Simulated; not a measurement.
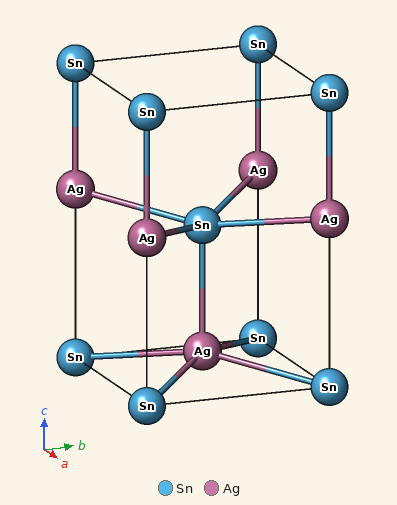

The crystal in a ball-and-stick representation, seen slightly off an axis. The conventional unit cell is outlined; an atom on or near a face, edge or corner is repeated at each equivalent position. Cell: a = 3.94 Å, b = 3.94 Å, c = 6.13 Å, α = 90.00°, β = 90.00°, γ = 90.00°.

Provenance: a generated cell, made by putting these elements into a known structure type (the compound may or may not exist in this form); not relaxed. It was run through an electronic-structure code as a DFT input.

**In words:**

The formula is AgSn. The structure has I4mm (No. 107) symmetry and a body-centred tetragonal lattice. One cell contains 2 Ag, 2 Sn, 4 atoms in all. Sn is surrounded by five Ag in a distorted square pyramidal arrangement at about 2.6 to 2.8 Å. Ag is linked to five Sn in a distorted square pyramidal arrangement at about 2.6 to 2.8 Å. The bonds build a three-dimensional framework.

Method used: DFT, PAW plane waves, r2SCAN, spin-orbit. It ran with an energy cutoff of 500 eV, k-points about 0.21 Å⁻¹ apart, Fermi-Dirac smearing of 0.1 eV, no moments seeded, so the run stays non-magnetic, spinor wavefunctions.

**What does the calculation say: metal or gapped?**

A metal: bands cross the Fermi level.

**What does a Bader analysis give?**

Ag -0.37 e; Sn +0.37 e.

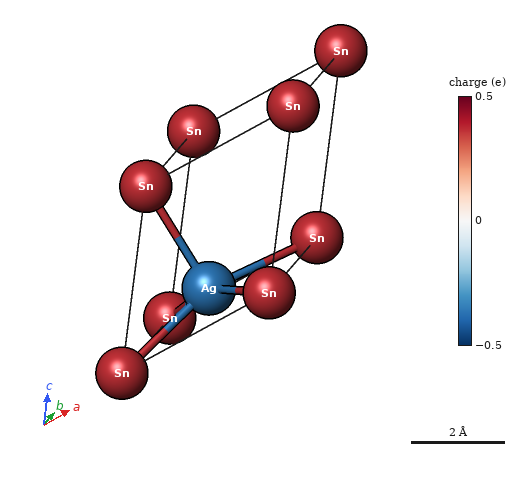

The atoms coloured by those charges. The run's cell of 2 atoms is drawn, so axes and origin can differ from the first picture.

**Is the structure relaxed at this level of theory?**

No. The largest force is 0.79 eV/Å, on Ag and Sn. The pressure is 2.9 GPa, so the cell would expand. The stress isn't hydrostatic: its largest component is 5.4 GPa.

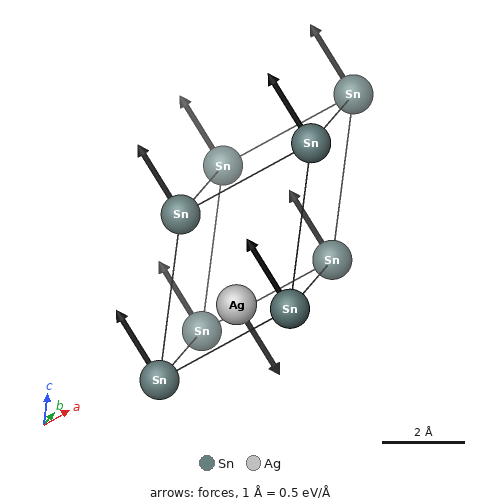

The forces as arrows. The run's cell of 2 atoms is drawn, so axes and origin can differ from the first picture.

Cost: the run behind this (2 atoms in its input) took 75 s of wall time on 2 threads (processor not recorded). The program was a development build.
